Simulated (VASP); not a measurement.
**Geometry relaxation of Bi3SbO3 (part 1 of 5)**

Bi3SbO3 (P-6m2, 7 atoms in the cell), computed with Kohn-Sham DFT of a periodic cell, PBE, VASP PAW PBE potentials, recommended, no spin polarisation (VASP 6.6.1).

The structure was built on a prototype by a generator; it need not be a known phase. The run did not end well.

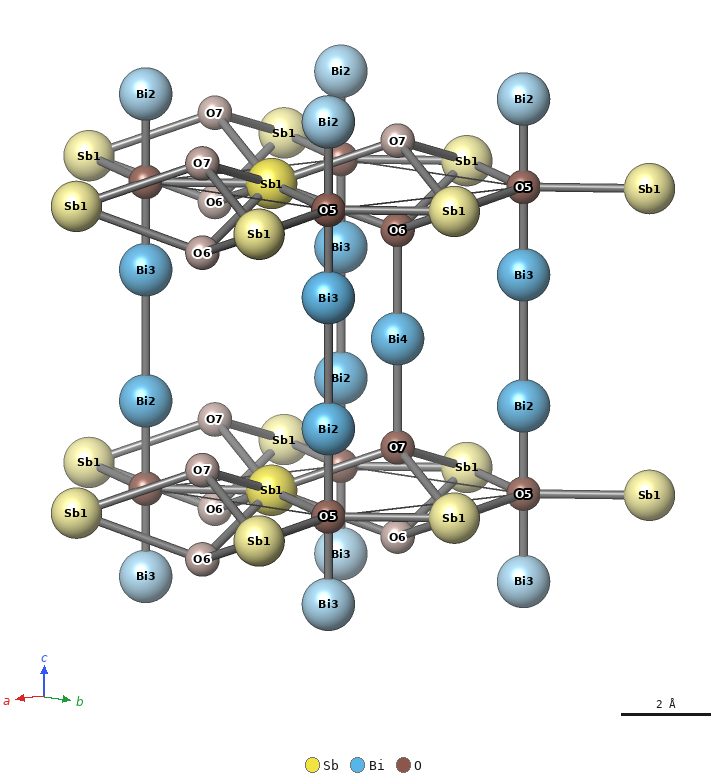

Fig. 1: The structure as given in the input (ball-and-stick view of the cell of the calculation, seen at an oblique angle; neighbours outside the cell are drawn fainter; atoms are numbered from 1 in the order of the input).

INCAR
```
PREC = Normal
ENCUT = 520
EDIFF = 1E-4
ISMEAR = 0
SIGMA = 0.15
LREAL = False
LASPH = True
NELM = 60
ALGO = Fast
ISIF = 3
LWAVE = False
LCHARG = False
GGA = PE
IBRION = 2
NSW = 24
EDIFFG = -0.08
```

KPOINTS
```
regular mesh
0
Gamma
  3 3 2
```

POSCAR
```
Bi3SbO3
1.0
    4.9495908500      0.0000000000      0.0000000000
   -2.4747954300      4.2864714200      0.0000000000
    0.0000000000      0.0000000000      7.1438106700
Sb Bi O
1 3 3
Direct
    0.6666666700      0.3333333300      0.0000000000
    0.0000000000      0.0000000000      0.2863423800
    0.0000000000      0.0000000000      0.7136576200
    0.3333333300      0.6666666700      0.5000000000
    0.0000000000      0.0000000000      0.0000000000
    0.3333333300      0.6666666700      0.8545271600
    0.3333333300      0.6666666700      0.1454728400
```

Machine: 1 thread of Intel Xeon (Granite Rapids), 64 GiB of memory available, shared host.

Run as:
```bash
cat potpaw_PBE.64/Sb/POTCAR potpaw_PBE.64/Bi_d/POTCAR potpaw_PBE.64/O/POTCAR > POTCAR
mpirun -np 1 vasp_std > vasp.out
```

OSZICAR
```
N       E                     dE             d eps       ncg     rms          rms(c)
DAV:   1     0.844814620259E+03    0.84481E+03   -0.33422E+04   480   0.193E+03
DAV:   2     0.864162852303E+02   -0.75840E+03   -0.74212E+03   512   0.540E+02
DAV:   3    -0.296453289557E+02   -0.11606E+03   -0.11289E+03   616   0.213E+02
DAV:   4    -0.369208269031E+02   -0.72755E+01   -0.71851E+01   544   0.554E+01
DAV:   5    -0.373018137818E+02   -0.38099E+00   -0.37916E+00   680   0.117E+01    0.171E+01
RMM:   6    -0.352840475325E+02    0.20178E+01   -0.33780E+01   529   0.198E+01    0.230E+01
RMM:   7    -0.302173254349E+02    0.50667E+01   -0.90700E+00   537   0.132E+01    0.824E+00
RMM:   8    -0.290543451314E+02    0.11630E+01   -0.11435E+00   569   0.518E+00    0.367E+00
RMM:   9    -0.290383837157E+02    0.15961E-01   -0.33485E-01   614   0.230E+00    0.323E+00
RMM:  10    -0.289443684169E+02    0.94015E-01   -0.21734E-01   567   0.210E+00    0.250E+00
RMM:  11    -0.288947906124E+02    0.49578E-01   -0.11408E-01   550   0.181E+00    0.194E+00
RMM:  12    -0.288723036926E+02    0.22487E-01   -0.34437E-02   641   0.921E-01    0.949E-01
RMM:  13    -0.288672377191E+02    0.50660E-02   -0.12529E-02   517   0.513E-01    0.777E-01
RMM:  14    -0.288602516417E+02    0.69861E-02   -0.26308E-02   586   0.723E-01    0.302E-01
RMM:  15    -0.288602668982E+02   -0.15257E-04   -0.36553E-03   516   0.246E-01    0.132E-01
RMM:  16    -0.288601535190E+02    0.11338E-03   -0.50870E-04   439   0.122E-01    0.457E-02
RMM:  17    -0.288601521417E+02    0.13773E-05   -0.17542E-04   299   0.700E-02
   1 F= -.28860152E+02 E0= -.28805165E+02  d E =-.288602E+02
       N       E                     dE             d eps       ncg     rms          rms(c)
DAV:   1    -0.333282678040E+02   -0.44681E+01   -0.21674E+02   488   0.121E+02    0.108E+01
RMM:   2    -0.321750006628E+02    0.11533E+01   -0.10040E+01   536   0.247E+01    0.117E+01
RMM:   3    -0.307196822898E+02    0.14553E+01   -0.31383E+00   544   0.110E+01    0.606E+00
RMM:   4    -0.298055576584E+02    0.91412E+00   -0.15977E+00   543   0.948E+00    0.237E+00
RMM:   5    -0.297336601039E+02    0.71898E-01   -0.47174E-01   642   0.410E+00    0.895E-01
RMM:   6    -0.297348580203E+02   -0.11979E-02   -0.14395E-01   579   0.229E+00    0.459E-01
RMM:   7    -0.297347040063E+02    0.15401E-03   -0.39771E-02   688   0.121E+00    0.162E-01
RMM:   8    -0.297352123125E+02   -0.50831E-03   -0.81023E-03   639   0.469E-01    0.715E-02
RMM:   9    -0.297353460067E+02   -0.13369E-03   -0.21342E-03   536   0.210E-01    0.302E-02
RMM:  10    -0.297353766130E+02   -0.30606E-04   -0.48207E-04   320   0.991E-02
   2 F= -.29735377E+02 E0= -.29686813E+02  d E =-.875224E+00
       N       E                     dE             d eps       ncg     rms          rms(c)
DAV:   1    -0.308577573463E+02   -0.11224E+01   -0.60192E+01   496   0.573E+01    0.556E+00
RMM:   2    -0.302742111943E+02    0.58355E+00   -0.20176E+00   536   0.112E+01    0.409E+00
RMM:   3    -0.301372295821E+02    0.13698E+00   -0.75843E-01   553   0.513E+00    0.340E+00
RMM:   4    -0.298755787563E+02    0.26165E+00   -0.38228E-01   536   0.440E+00    0.896E-01
RMM:   5    -0.298746062721E+02    0.97248E-03   -0.12722E-01   640   0.204E+00    0.381E-01
RMM:   6    -0.298754316162E+02   -0.82534E-03   -0.30290E-02   630   0.882E-01    0.200E-01
RMM:   7    -0.298754343217E+02   -0.27056E-05   -0.53561E-03   635   0.401E-01    0.550E-02
RMM:   8    -0.298755404220E+02   -0.10610E-03   -0.13924E-03   518   0.172E-01    0.298E-02
RMM:   9    -0.298755565306E+02   -0.16109E-04   -0.29560E-04   309   0.868E-02
   3 F= -.29875557E+02 E0= -.29831443E+02  d E =-.101540E+01
       N       E                     dE             d eps       ncg     rms          rms(c)
DAV:   1    -0.321134116814E+02   -0.22379E+01   -0.88997E+01   488   0.667E+01    0.770E+00
RMM:   2    -0.310769855399E+02    0.10364E+01   -0.43865E+00   530   0.141E+01    0.425E+00
RMM:   3    -0.306304535206E+02    0.44653E+00   -0.78439E-01   566   0.649E+00    0.241E+00
RMM:   4    -0.305180140025E+02    0.11244E+00   -0.62072E-01   540   0.463E+00    0.203E+00
RMM:   5    -0.304621746851E+02    0.55839E-01   -0.17779E-01   595   0.240E+00    0.572E-01
RMM:   6    -0.304655711507E+02   -0.33965E-02   -0.99952E-02   578   0.181E+00    0.447E-01
RMM:   7    -0.304631940359E+02    0.23771E-02   -0.21251E-02   648   0.829E-01    0.192E-01
RMM:   8    -0.304630594307E+02    0.13461E-03   -0.64840E-03   586   0.396E-01    0.590E-02
RMM:   9    -0.304631422590E+02   -0.82828E-04   -0.12385E-03   488   0.180E-01    0.193E-02
RMM:  10    -0.304631644029E+02   -0.22144E-04   -0.29449E-04   315   0.943E-02
   4 F= -.30463164E+02 E0= -.30431177E+02  d E =-.587608E+00
       N       E                     dE             d eps       ncg     rms          rms(c)
DAV:   1    -0.460339629276E+02   -0.15571E+02   -0.81350E+02   480   0.193E+02    0.246E+01
RMM:   2    -0.359703683286E+02    0.10064E+02   -0.52560E+01   548   0.466E+01    0.114E+01
RMM:   3    -0.327001817879E+02    0.32702E+01   -0.87681E+00   549   0.218E+01    0.629E+00
RMM:   4    -0.319029799858E+02    0.79720E+00   -0.54124E+00   535   0.132E+01    0.382E+00
RMM:   5    -0.317801523074E+02    0.12283E+00   -0.14445E+00   637   0.766E+00    0.173E+00
RMM:   6    -0.318233868907E+02   -0.43235E-01   -0.93512E-01   617   0.431E+00    0.148E+00
RMM:   7    -0.317811162859E+02    0.42271E-01   -0.16534E-01   605   0.211E+00    0.416E-01
RMM:   8    -0.317845581633E+02   -0.34419E-02   -0.57578E-02   642   0.100E+00    0.146E-01
RMM:   9    -0.317869329233E+02   -0.23748E-02   -0.20426E-02   638   0.506E-01    0.263E-01
RMM:  10    -0.317857924122E+02    0.11405E-02   -0.71647E-03   464   0.302E-01    0.465E-02
RMM:  11    -0.317861854490E+02   -0.39304E-03   -0.44287E-03   466   0.182E-01    0.595E-02
RMM:  12    -0.317862070630E+02   -0.21614E-04   -0.72397E-04   358   0.950E-02
   5 F= -.31786207E+02 E0= -.31761694E+02  d E =-.191065E+01
       N       E                     dE             d eps       ncg     rms          rms(c)
DAV:   1    -0.871088427556E+02   -0.55323E+02   -0.36831E+03   504   0.395E+02    0.593E+01
RMM:   2    -0.334576758860E+02    0.53651E+02   -0.30952E+02   532   0.136E+02    0.243E+01
RMM:   3    -0.259251774513E+02    0.75325E+01   -0.89219E+01   558   0.622E+01    0.119E+01
RMM:   4    -0.246409120998E+02    0.12843E+01   -0.18924E+01   574   0.299E+01    0.551E+00
RMM:   5    -0.247800442862E+02   -0.13913E+00   -0.73079E+00   633   0.166E+01    0.285E+00
RMM:   6    -0.249014524921E+02   -0.12141E+00   -0.17820E+00   644   0.802E+00    0.174E+00
RMM:   7    -0.249584276213E+02   -0.56975E-01   -0.63719E-01   644   0.374E+00    0.506E-01
RMM:   8    -0.249733991676E+02   -0.14972E-01   -0.22775E-01   638   0.156E+00    0.220E-01
RMM:   9    -0.249823283934E+02   -0.89292E-02   -0.11615E-01   677   0.696E-01    0.163E-01
RMM:  10    -0.249862345676E+02   -0.39062E-02   -0.46218E-02   572   0.316E-01    0.626E-02
RMM:  11    -0.249896646116E+02   -0.34300E-02   -0.36018E-02   451   0.182E-01    0.580E-02
RMM:  12    -0.249911094080E+02   -0.14448E-02   -0.15861E-02   364   0.130E-01    0.401E-02
RMM:  13    -0.249923513495E+02   -0.12419E-02   -0.13176E-02   318   0.928E-02    0.310E-02
RMM:  14    -0.249928990809E+02   -0.54773E-03   -0.58555E-03   435   0.124E-01    0.215E-02
RMM:  15    -0.249934239242E+02   -0.52484E-03   -0.56404E-03   296   0.724E-02    0.941E-03
RMM:  16    -0.249936828013E+02   -0.25888E-03   -0.26312E-03   267   0.477E-02    0.116E-02
RMM:  17    -0.249939221599E+02   -0.23936E-03   -0.24397E-03   258   0.416E-02    0.129E-02
RMM:  18    -0.249940532524E+02   -0.13109E-03   -0.13344E-03   218   0.373E-02    0.144E-02
RMM:  19    -0.249941727968E+02   -0.11954E-03   -0.12363E-03   222   0.393E-02    0.161E-02
RMM:  20    -0.249942603221E+02   -0.87525E-04   -0.78651E-04   177   0.329E-02
   6 F= -.24994260E+02 E0= -.24964928E+02  d E =0.488130E+01
       N       E                     dE             d eps       ncg     rms          rms(c)
DAV:   1    -0.852129734716E+02   -0.60219E+02   -0.43950E+03   552   0.848E+02    0.477E+01
RMM:   2    -0.427682245739E+02    0.42445E+02   -0.32460E+02   536   0.159E+02    0.231E+01
RMM:   3    -0.304334434762E+02    0.12335E+02   -0.12491E+02   536   0.105E+02    0.839E+00
RMM:   4    -0.319834093880E+02   -0.15500E+01   -0.31834E+01   595   0.415E+01    0.508E+00
RMM:   5    -0.321009245848E+02   -0.11752E+00   -0.64635E+00   638   0.215E+01    0.448E+00
RMM:   6    -0.320441911777E+02    0.56733E-01   -0.19927E+00   672   0.101E+01    0.313E+00
RMM:   7    -0.319240610283E+02    0.12013E+00   -0.52219E-01   554   0.370E+00    0.969E-01
RMM:   8    -0.319299326458E+02   -0.58716E-02   -0.33116E-01   602   0.271E+00    0.732E-01
RMM:   9    -0.319229397620E+02    0.69929E-02   -0.59302E-02   559   0.149E+00    0.164E-01
RMM:  10    -0.319239191278E+02   -0.97937E-03   -0.18310E-02   645   0.736E-01    0.103E-01
RMM:  11    -0.319242144219E+02   -0.29529E-03   -0.52858E-03   615   0.403E-01    0.525E-02
RMM:  12    -0.319244289336E+02   -0.21451E-03   -0.25481E-03   570   0.251E-01    0.662E-02
RMM:  13    -0.319244392465E+02   -0.10313E-04   -0.12440E-03   406   0.154E-01    0.105E-02
RMM:  14    -0.319245088637E+02   -0.69617E-04   -0.73334E-04   309   0.971E-02
   7 F= -.31924509E+02 E0= -.31896428E+02  d E =-.204895E+01
       N       E                     dE             d eps       ncg     rms          rms(c)
DAV:   1    -0.360351991415E+02   -0.41108E+01   -0.22590E+02   528   0.114E+02    0.124E+01
RMM:   2    -0.328616566315E+02    0.31735E+01   -0.11082E+01   526   0.249E+01    0.550E+00
RMM:   3    -0.320697989297E+02    0.79186E+00   -0.25796E+00   556   0.117E+01    0.256E+00
RMM:   4    -0.319601701683E+02    0.10963E+00   -0.98617E-01   550   0.596E+00    0.878E-01
RMM:   5    -0.319753785912E+02   -0.15208E-01   -0.31192E-01   697   0.372E+00    0.402E-01
RMM:   6    -0.319788572673E+02   -0.34787E-02   -0.48335E-02   662   0.126E+00    0.207E-01
RMM:   7    -0.319796790563E+02   -0.82179E-03   -0.82329E-03   624   0.556E-01    0.550E-02
RMM:   8    -0.319798119173E+02   -0.13286E-03   -0.28333E-03   607   0.288E-01    0.342E-02
RMM:   9    -0.319798622581E+02   -0.50341E-04   -0.71368E-04   386   0.141E-01
   8 F= -.31979862E+02 E0= -.31963278E+02  d E =-.210431E+01
       N       E                     dE             d eps       ncg     rms          rms(c)
DAV:   1    -0.329284393867E+02   -0.94863E+00   -0.49010E+01   560   0.605E+01    0.554E+00
RMM:   2    -0.322296860800E+02    0.69875E+00   -0.20228E+00   529   0.123E+01    0.252E+00
RMM:   3    -0.320524787134E+02    0.17721E+00   -0.54570E-01   563   0.633E+00    0.124E+00
RMM:   4    -0.320273479260E+02    0.25131E-01   -0.22232E-01   586   0.314E+00    0.463E-01
RMM:   5    -0.320285845852E+02   -0.12367E-02   -0.64515E-02   662   0.166E+00    0.195E-01
RMM:   6    -0.320293087610E+02   -0.72418E-03   -0.13329E-02   683   0.665E-01    0.836E-02
RMM:   7    -0.320294451227E+02   -0.13636E-03   -0.18394E-03   558   0.260E-01    0.260E-02
RMM:   8    -0.320294695529E+02   -0.24430E-04   -0.43620E-04   333   0.133E-01
   9 F= -.32029470E+02 E0= -.32012760E+02  d E =-.215391E+01
       N       E                     dE             d eps       ncg     rms          rms(c)
DAV:   1    -0.321477371903E+02   -0.11829E+00   -0.63628E+00   568   0.205E+01    0.203E+00
RMM:   2    -0.320567930599E+02    0.90944E-01   -0.27761E-01   529   0.422E+00    0.916E-01
RMM:   3    -0.320339208763E+02    0.22872E-01   -0.70406E-02   561   0.212E+00    0.451E-01
RMM:   4    -0.320303819267E+02    0.35389E-02   -0.27296E-02   564   0.105E+00    0.160E-01
RMM:   5    -0.320306350529E+02   -0.25313E-03   -0.87224E-03   677   0.602E-01    0.634E-02
RMM:   6    -0.320307530083E+02   -0.11796E-03   -0.15414E-03   569   0.226E-01    0.278E-02
RMM:   7    -0.320307715874E+02   -0.18579E-04   -0.21784E-04   299   0.111E-01
  10 F= -.32030772E+02 E0= -.32015438E+02  d E =-.215522E+01
       N       E                     dE             d eps       ncg     rms          rms(c)
DAV:   1    -0.329360166954E+02   -0.90526E+00   -0.81466E+01   560   0.601E+01    0.509E+00
RMM:   2    -0.323558065470E+02    0.58021E+00   -0.17254E+00   531   0.116E+01    0.269E+00
RMM:   3    -0.321455762212E+02    0.21023E+00   -0.73452E-01   558   0.632E+00    0.111E+00
RMM:   4    -0.321359911852E+02    0.95850E-02   -0.26099E-01   586   0.323E+00    0.419E-01
RMM:   5    -0.321368248021E+02   -0.83362E-03   -0.52708E-02   636   0.155E+00    0.200E-01
RMM:   6    -0.321374544917E+02   -0.62969E-03   -0.12725E-02   676   0.609E-01    0.129E-01
RMM:   7    -0.321374771758E+02   -0.22684E-04   -0.21622E-03   551   0.293E-01    0.364E-02
RMM:   8    -0.321374961186E+02   -0.18943E-04   -0.76867E-04   444   0.176E-01
  11 F= -.32137496E+02 E0= -.32114736E+02  d E =-.106725E+00
       N       E                     dE             d eps       ncg     rms          rms(c)
DAV:   1    -0.321472560296E+02   -0.97789E-02   -0.84307E-01   608   0.563E+00    0.552E-01
RMM:   2    -0.321414456356E+02    0.58104E-02   -0.21379E-02   532   0.116E+00    0.289E-01
RMM:   3    -0.321393783105E+02    0.20673E-02   -0.74134E-03   573   0.598E-01    0.150E-01
RMM:   4    -0.321389155988E+02    0.46271E-03   -0.27475E-03   561   0.325E-01    0.361E-02
RMM:   5    -0.321389520713E+02   -0.36473E-04   -0.57304E-04   458   0.178E-01
  12 F= -.32138952E+02 E0= -.32119434E+02  d E =-.108180E+00
       N       E                     dE             d eps       ncg     rms          rms(c)
DAV:   1    -0.323808011055E+02   -0.24189E+00   -0.10750E+01   560   0.290E+01    0.270E+00
RMM:   2    -0.322212058113E+02    0.15960E+00   -0.50127E-01   521   0.601E+00    0.110E+00
RMM:   3    -0.321877757864E+02    0.33430E-01   -0.12110E-01   553   0.301E+00    0.585E-01
RMM:   4    -0.321831253726E+02    0.46504E-02   -0.61733E-02   622   0.160E+00    0.170E-01
RMM:   5    -0.321835726280E+02   -0.44726E-03   -0.11658E-02   659   0.670E-01    0.920E-02
RMM:   6    -0.321836959937E+02   -0.12337E-03   -0.23677E-03   584   0.274E-01    0.406E-02
RMM:   7    -0.321837156459E+02   -0.19652E-04   -0.34181E-04   356   0.120E-01
  13 F= -.32183716E+02 E0= -.32166365E+02  d E =-.447636E-01
       N       E                     dE             d eps       ncg     rms          rms(c)
DAV:   1    -0.323642313766E+02   -0.18054E+00   -0.91437E+00   552   0.265E+01    0.248E+00
RMM:   2    -0.322293199129E+02    0.13491E+00   -0.42551E-01   519   0.552E+00    0.101E+00
RMM:   3    -0.322010838078E+02    0.28236E-01   -0.10216E-01   552   0.275E+00    0.541E-01
RMM:   4    -0.321971115298E+02    0.39723E-02   -0.52728E-02   624   0.148E+00    0.159E-01
RMM:   5    -0.321974780033E+02   -0.36647E-03   -0.99161E-03   657   0.617E-01    0.862E-02
RMM:   6    -0.321975806426E+02   -0.10264E-03   -0.20098E-03   556   0.254E-01    0.370E-02
RMM:   7    -0.321975982977E+02   -0.17655E-04   -0.29974E-04   336   0.112E-01
  14 F= -.32197598E+02 E0= -.32181488E+02  d E =-.586462E-01
       N       E                     dE             d eps       ncg     rms          rms(c)
DAV:   1    -0.322315516162E+02   -0.33971E-01   -0.13227E+01   496   0.197E+01    0.127E+00
RMM:   2    -0.322365115020E+02   -0.49599E-02   -0.43788E-01   523   0.471E+00    0.718E-01
RMM:   3    -0.322360360033E+02    0.47550E-03   -0.15914E-01   607   0.266E+00    0.377E-01
RMM:   4    -0.322346407036E+02    0.13953E-02   -0.28731E-02   569   0.109E+00    0.141E-01
RMM:   5    -0.322349052305E+02   -0.26453E-03   -0.60643E-03   658   0.476E-01    0.819E-02
RMM:   6    -0.322349560412E+02   -0.50811E-04   -0.98805E-04   506   0.208E-01
  15 F= -.32234956E+02 E0= -.32217974E+02  d E =-.373577E-01
       N       E                     dE             d eps       ncg     rms          rms(c)
```

Run time: the PBE cell relaxation behind this (7 atoms in its input) lasted 3.4 min of wall time on one MPI rank of Intel Xeon 6975P-C (Granite Rapids). The machine was shared, so the time is rough.
